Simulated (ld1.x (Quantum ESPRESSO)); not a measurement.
# A PAW potential for oxygen, from input to tests

Aim: build the potential from the settings below, then test how well it stands in for the atom: other configurations, scattering, ghost states and the plane-wave cutoff that it needs.

The numbers are computed with ld1.x (Quantum ESPRESSO) 7.5 (PBEsol, scalar-relativistic, spin-unpolarised reference atom).

### 1 Settings

Typed settings, in words:

```json
{"element": "oxygen (O, Z = 8)", "type": "PAW", "frozen core": "[He]", "valence charge": "6", "reference configuration": "2s2 2p2 (charge +2)", "partial waves": "2s (bound): rcut 0.62, rcutus 0.80 bohr; 2s channel at -0.65 Ry: rcut 0.62, rcutus 0.80 bohr; 2p (bound): rcut 0.80, rcutus 0.94 bohr; 2p channel at -1.7 Ry: rcut 0.80, rcutus 0.94 bohr; 3d channel at 0.05 Ry: rcut 0.62, rcutus 0.80 bohr; 3d channel at 1.15 Ry: rcut 0.62, rcutus 0.80 bohr", "local potential": "all-electron potential smoothed inside 0.66 bohr (lloc = -1)", "core correction": "Bessel-smoothed model core, default radius (core density twice the valence density)", "augmentation charge": "BESSEL, radius 0.52 bohr"}
```

### 2 The generation run

Input file O.in:

```
 &input
   title='O', zed=8., rel=1, dft='PBESOL', iswitch=3,
   config='[He] 2s2 2p2 3d-2',
   nld=3, rlderiv=1.05, eminld=-6.0, emaxld=5.0, deld=0.02
 /
 &inputp
   pseudotype=3, lpaw=.true., tm=.true., lloc=-1, rcloc=0.66,
   nlcc=.true., new_core_ps=.true.,
   which_augfun='BESSEL', rmatch_augfun=0.52,
   file_pseudopw='O.UPF', file_wfcaegen='ae.wfc', file_wfcncgen='nc.wfc', file_beta='beta', file_chi='chi', file_wfcusgen='us.wfc'
 /
6
2S  1  0   2.00   0.00  0.62  0.80  0.0
2S  1  0   0.00  -0.65  0.62  0.80  0.0
2P  2  1   2.00   0.00  0.80  0.94  0.0
2P  2  1   0.00  -1.70  0.80  0.94  0.0
3D  3  2  -2.00   0.05  0.62  0.80  0.0
3D  3  2  -2.00   1.15  0.62  0.80  0.0
 &test
   configts(1)='2s2 2p2'
 /
```

On the command line:

```console
ld1.x < O.in > O.out
```

What the program wrote to O.out (without the banner and most projector matrices):

```text
     Program LD1 v.7.5
     --------------------------- All-electron run ----------------------------

     O
     scalar relativistic calculation

     atomic number is  8.00
     dft =PBESOL   lsd =0 sic =0 latt =0  beta=0.20 tr2=1.0E-14
     Exchange-correlation= PBESOL
                           (   1   4  10   8   0   0   0)
     mesh =1095 r(mesh) =  99.04343 a.u. xmin = -7.00 dx = 0.01250
     1 Ry =  13.60569312 eV, c = 137.03599908

     n l     nl                  e(Ry)          e(Ha)          e(eV)
     1 0     1S 1( 2.00)       -40.8471       -20.4235      -555.7530
     2 0     2S 1( 2.00)        -4.2726        -2.1363       -58.1313
     2 1     2P 1( 2.00)        -3.1686        -1.5843       -43.1106

     final scf error:  9.5E-15 reached in  12 iterations

     Etot =    -145.834982 Ry,     -72.917491 Ha,   -1984.186011 eV

     Ekin =     145.684318 Ry,      72.842159 Ha,    1982.136119 eV
     Encl =    -330.888390 Ry,    -165.444195 Ha,   -4501.965894 eV
     Eh   =      53.420423 Ry,      26.710212 Ha,     726.821887 eV
     Exc  =     -14.051333 Ry,      -7.025666 Ha,    -191.178123 eV

     normalization and overlap integrals

     s(1S/1S) =  1.000000  <r> =   0.1997  <r2> =    0.0539  r(max) =   0.1298
     s(2S/2S) =  1.000000  <r> =   1.0304  <r2> =    1.2621  r(max) =   0.8357
     s(2P/2P) =  1.000000  <r> =   1.0025  <r2> =    1.2540  r(max) =   0.7468

     ------------------------ End of All-electron run ------------------------

     --------------------- Generating PAW atomic setup --------------------

      Generating local potential from pseudized AE potential:
      Matching radius rcloc =   0.6600

      Local pseudo, rcloc= 0.667 Estimated cut-off energy=    51.65 Ry

      Computing core charge for nlcc:

       r > 0.36 : true rho core
      Core charge pseudized with two Bessel functions
      Integrated core pseudo-charge :   1.28
      Wfc-us  2S rcutus= 0.795  Estimated cut-off energy=    69.45 Ry
      Wfc-us  2S rcutus= 0.795  Estimated cut-off energy=    75.82 Ry
      Wfc-us  2P rcutus= 0.947  Estimated cut-off energy=    85.46 Ry
      Wfc-us  2P rcutus= 0.947  Estimated cut-off energy=    90.27 Ry
      Wfc-us  3D rcutus= 0.795  Estimated cut-off energy=   162.77 Ry
      Wfc-us  3D rcutus= 0.795  Estimated cut-off energy=   163.79 Ry

     Required augmentation: BESSEL   radius:    0.520000
     Suggested rho cutoff for augmentation: 358.48 Ry

     Estimated PAW energy =  -36.977251 Ryd

     The PAW screened D coefficients
     2.82237     2.72131     0.00000     0.00000     0.00000     0.00000
     2.72131     2.62525     0.00000     0.00000     0.00000     0.00000
     0.00000     0.00000    -0.71246    -0.51393     0.00000     0.00000
     0.00000     0.00000    -0.51393    -0.36498     0.00000     0.00000
     0.00000     0.00000     0.00000     0.00000    -0.05009    -0.05337
     0.00000     0.00000     0.00000     0.00000    -0.05337    -0.05665

     The PAW descreened D coefficients (US)
     1.70110     1.57967     0.00000     0.00000     0.00000     0.00000
     1.57967     1.46687     0.00000     0.00000     0.00000     0.00000
     0.00000     0.00000     0.70646     0.60748     0.00000     0.00000
     0.00000     0.00000     0.60748     0.51674     0.00000     0.00000
     0.00000     0.00000     0.00000     0.00000    -0.13800    -0.13989
     0.00000     0.00000     0.00000     0.00000    -0.13989    -0.14167

     ------------------- End of pseudopotential generation -------------------

     [... the all-electron block is printed once more ...]


     Computing logarithmic derivative in   1.05319
     Computing logarithmic derivative in   1.05319
     Computing the partial wave expansion
     R is outside the sphere for l=    0 j= 0.00
     R is outside the sphere for l=    0 j= 0.00
     R is outside the sphere for l=    1 j= 0.00
     R is outside the sphere for l=    1 j= 0.00
     R is outside the sphere for l=    2 j= 0.00
     R is outside the sphere for l=    2 j= 0.00

     ---------------------- Testing the pseudopotential ----------------------

     O
     scalar relativistic calculation

     atomic number is  8.00   valence charge is  6.00
     dft = SLA  PW   PSX  PSC   lsd =0 sic =0 latt =0  beta=0.20 tr2=1.0E-14
     mesh =1095 r(mesh) =  99.04343 xmin = -7.00 dx = 0.01250

     n l     nl             e AE (Ry)        e PS (Ry)    De AE-PS (Ry)
     1 0     2S   1( 2.00)       -4.27257       -4.27263        0.00006
     2 1     2P   1( 2.00)       -3.16857       -3.16860        0.00003

     eps = 1.9E-17  iter =  4

     Etot =    -145.834982 Ry,     -72.917491 Ha,   -1984.186011 eV
     Etotps =   -36.977404 Ry,     -18.488702 Ha,    -503.103207 eV

     Ekin =      29.456082 Ry,      14.728041 Ha,     400.770409 eV
     Encl =     -66.702082 Ry,     -33.351041 Ha,    -907.528054 eV
     Ehrt =      14.319917 Ry,       7.159959 Ha,     194.832401 eV
     Ecxc =     -14.051321 Ry,      -7.025661 Ha,    -191.177963 eV
     (Ecc =      -3.961238 Ry,      -1.980619 Ha,     -53.895392 eV)

     ---------------------- End of pseudopotential test ----------------------
```

Run time: 1.3 s. Hardware: 1 thread of Neoverse-V1, shared host. This counts the later configuration tests of the new file too.

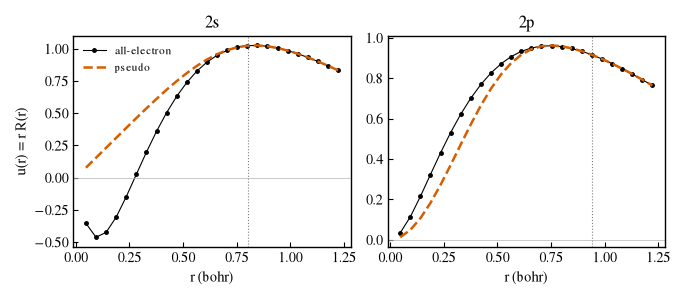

Bound waves of the atom and their pseudo partners (2s, 2p), with the matching radii dotted. The curves join 26 sampled radii.

### 3 Transferability test

Input file O.test.in:

```
 &input
   title='O', zed=8., rel=1, dft='PBESOL', iswitch=2,
   config='[He] 2s2 2p2 3d-2'
 /
 &test
   file_pseudo='O.UPF', nconf=8,
   configts(1)='2s2 2p2',
   configts(2)='2s2 2p4',
   configts(3)='2s2 2p3',
   configts(4)='2s2 2p1',
   configts(5)='2s2 2p4.3',
   configts(6)='2s1 2p4',
   configts(7)='2s0 2p6',
   configts(8)='2s1 2p5'
 /
```

On the command line:

```console
ld1.x < O.test.in > O.test.out
```

O.test.out, the pseudopotential blocks:

```text
     ---------------------- Testing the pseudopotential ----------------------

     O
     scalar relativistic calculation

     atomic number is  8.00   valence charge is  6.00
     dft =SLA  PW   PSX  PSC   lsd =0 sic =0 latt =0  beta=0.20 tr2=1.0E-14
     mesh =1095 r(mesh) =  99.04343 xmin = -7.00 dx = 0.01250

     n l     nl             e AE (Ry)        e PS (Ry)    De AE-PS (Ry)
     1 0     2S   1( 2.00)       -4.27257       -4.27263        0.00006
     2 1     2P   1( 2.00)       -3.16857       -3.16860        0.00003

     eps = 3.5E-17  iter =  4

     Etot =    -145.834981 Ry,     -72.917491 Ha,   -1984.186004 eV
     Etotps =   -36.977404 Ry,     -18.488702 Ha,    -503.103207 eV

     Ekin =      29.456082 Ry,      14.728041 Ha,     400.770409 eV
     Encl =     -66.702082 Ry,     -33.351041 Ha,    -907.528054 eV
     Ehrt =      14.319917 Ry,       7.159959 Ha,     194.832401 eV
     Ecxc =     -14.051321 Ry,      -7.025661 Ha,    -191.177963 eV
     (Ecc =      -3.961238 Ry,      -1.980619 Ha,     -53.895392 eV)

     ---------------------- End of pseudopotential test ----------------------

     ---------------------- Testing the pseudopotential ----------------------

     O
     [...]
     n l     nl             e AE (Ry)        e PS (Ry)    De AE-PS (Ry)
     1 0     2S   1( 2.00)       -1.74989       -1.74979       -0.00010
     2 1     2P   1( 4.00)       -0.65958       -0.65966        0.00008

     eps = 4.2E-15  iter =  8

     Etot =    -149.497955 Ry,     -74.748978 Ha,   -2034.023303 eV
     Etotps =   -40.640587 Ry,     -20.320293 Ha,    -552.943352 eV
     dEtot_ae =      -3.662974 Ry
     dEtot_ps =      -3.663183 Ry,   Delta E=       0.000209 Ry

     [...]
     ---------------------- End of pseudopotential test ----------------------

     ---------------------- Testing the pseudopotential ----------------------

     O
     [...]
     n l     nl             e AE (Ry)        e PS (Ry)    De AE-PS (Ry)
     1 0     2S   1( 2.00)       -2.90197       -2.90190       -0.00008
     2 1     2P   1( 3.00)       -1.79058       -1.79060        0.00002

     eps = 1.4E-16  iter =  9

     Etot =    -148.295550 Ry,     -74.147775 Ha,   -2017.663744 eV
     Etotps =   -39.438069 Ry,     -19.719034 Ha,    -536.582260 eV
     dEtot_ae =      -2.460569 Ry
     dEtot_ps =      -2.460665 Ry,   Delta E=       0.000096 Ry

     [...]
     ---------------------- End of pseudopotential test ----------------------

     ---------------------- Testing the pseudopotential ----------------------

     O
     [...]
     n l     nl             e AE (Ry)        e PS (Ry)    De AE-PS (Ry)
     1 0     2S   1( 2.00)       -5.82339       -5.82391        0.00052
     2 1     2P   1( 1.00)       -4.75965       -4.76000        0.00035

     eps = 8.4E-15  iter =  8

     Etot =    -141.887600 Ry,     -70.943800 Ha,   -1930.479141 eV
     Etotps =   -33.029754 Ry,     -16.514877 Ha,    -449.392696 eV
     dEtot_ae =       3.947382 Ry
     dEtot_ps =       3.947650 Ry,   Delta E=      -0.000268 Ry

     [...]
     ---------------------- End of pseudopotential test ----------------------

     ---------------------- Testing the pseudopotential ----------------------

     O
     [...]
     n l     nl             e AE (Ry)        e PS (Ry)    De AE-PS (Ry)
     1 0     2S   1( 2.00)       -1.45769       -1.45758       -0.00010
     2 1     2P   1( 4.30)       -0.37777       -0.37785        0.00008

     eps = 7.9E-16  iter = 10

     Etot =    -149.652787 Ry,     -74.826394 Ha,   -2036.129901 eV
     Etotps =   -40.795454 Ry,     -20.397727 Ha,    -555.050427 eV
     dEtot_ae =      -3.817806 Ry
     dEtot_ps =      -3.818050 Ry,   Delta E=       0.000244 Ry

     [...]
     ---------------------- End of pseudopotential test ----------------------

     ---------------------- Testing the pseudopotential ----------------------

     O
     [...]
     n l     nl             e AE (Ry)        e PS (Ry)    De AE-PS (Ry)
     1 0     2S   1( 1.00)       -2.91279       -2.91247       -0.00032
     2 1     2P   1( 4.00)       -1.79903       -1.79916        0.00013

     eps = 5.4E-15  iter = 14

     Etot =    -147.182954 Ry,     -73.591477 Ha,   -2002.526110 eV
     Etotps =   -38.325749 Ry,     -19.162875 Ha,    -521.448380 eV
     dEtot_ae =      -1.347973 Ry
     dEtot_ps =      -1.348345 Ry,   Delta E=       0.000372 Ry

     [...]
     ---------------------- End of pseudopotential test ----------------------

     ---------------------- Testing the pseudopotential ----------------------

     O
     [...]
     n l     nl             e AE (Ry)        e PS (Ry)    De AE-PS (Ry)
     1 0     2S   1( 0.00)       -1.81612       -1.81526       -0.00086
     2 1     2P   1( 6.00)       -0.72008       -0.72015        0.00007

     eps = 8.8E-15  iter = 10

     Etot =    -147.311516 Ry,     -73.655758 Ha,   -2004.275278 eV
     Etotps =   -38.455188 Ry,     -19.227594 Ha,    -523.209484 eV
     dEtot_ae =      -1.476534 Ry
     dEtot_ps =      -1.477784 Ry,   Delta E=       0.001250 Ry

     [...]
     ---------------------- End of pseudopotential test ----------------------

     ---------------------- Testing the pseudopotential ----------------------

     O
     [...]
     n l     nl             e AE (Ry)        e PS (Ry)    De AE-PS (Ry)
     1 0     2S   1( 1.00)       -1.78405       -1.78366       -0.00038
     2 1     2P   1( 5.00)       -0.69081       -0.69091        0.00010

     eps = 7.0E-15  iter = 10

     Etot =    -148.406165 Ry,     -74.203082 Ha,   -2019.168736 eV
     Etotps =   -39.549125 Ry,     -19.774562 Ha,    -538.093257 eV
     dEtot_ae =      -2.571183 Ry
     dEtot_ps =      -2.571721 Ry,   Delta E=       0.000538 Ry

     [...]
     ---------------------- End of pseudopotential test ----------------------
```

The tests as a table, with energies relative to 2s2 2p2.

```csv
valence configuration,charge,ΔE all-electron (eV),error AE − PS (meV)
2s2 2p4,0,-49.837,+2.8
2s2 2p3,+1,-33.478,+1.3
2s2 2p1,+3,53.707,-3.6
2s2 2p4.3,-0.3,-51.944,+3.3
2s1 2p4,+1,-18.340,+5.1
2s0 2p6,0,-20.089,+17
2s1 2p5,0,-34.983,+7.3
```

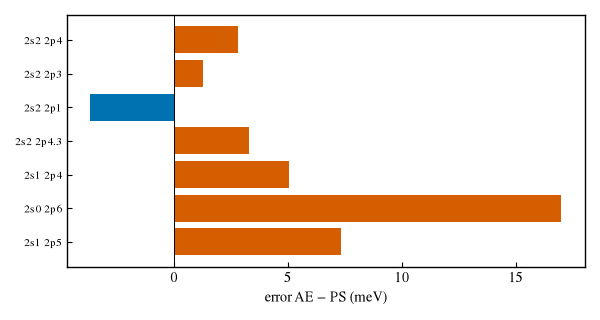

Error of the potential in each test configuration.

### 4 Scattering by logarithmic derivatives

Taken from the files of the generation run. The phase is arctan(r·u′/u) with u = r·R, unwrapped, with energies in Ry. A pole is an energy at which the radial function vanishes at the test radius. The pseudo phase is shifted by a multiple of π to meet the all-electron one at the reference energy. Levels narrower than the energy grid can be missing from the poles. The last column is the largest difference on the grid between −1 and +1 Ry.

| channel | radius (bohr) | reference (Ry) | poles AE | poles PS | window around the reference with phases within 0.05 rad (Ry) | largest difference near zero (rad) |
| --- | --- | --- | --- | --- | --- | --- |
| s | 1.05 | -4.27 | 2.95 | 2.94 | the whole range | 0.000 |
| p | 1.05 | -3.17 | 1.69 | 1.69 | the whole range | 0.000 |
| d | 1.05 | 0.05 | none | none | the whole range | 0.000 |

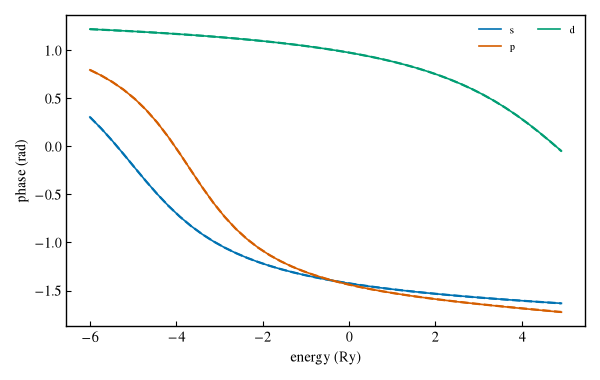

All-electron (solid) and pseudo (dashed) phases against energy.

### 5 Outcome

| quantity | value |
| --- | --- |
| cutoffs | not determined |
| bound ghosts | not determined |
| largest test error (AE − PS) | +17 meV, for 2s0 2p6 |
| largest phase difference near zero energy, channels read | 0.000 rad |

The worst unpolarised test, 2s0 2p6, is off by 17 meV on 20.1 eV; by total energies transferability rates as good. Ghosts could not be judged. Near zero energy the phases of the channels with partial waves agree within 0.001 rad. All of this concerns the isolated atom, not yet a solid.
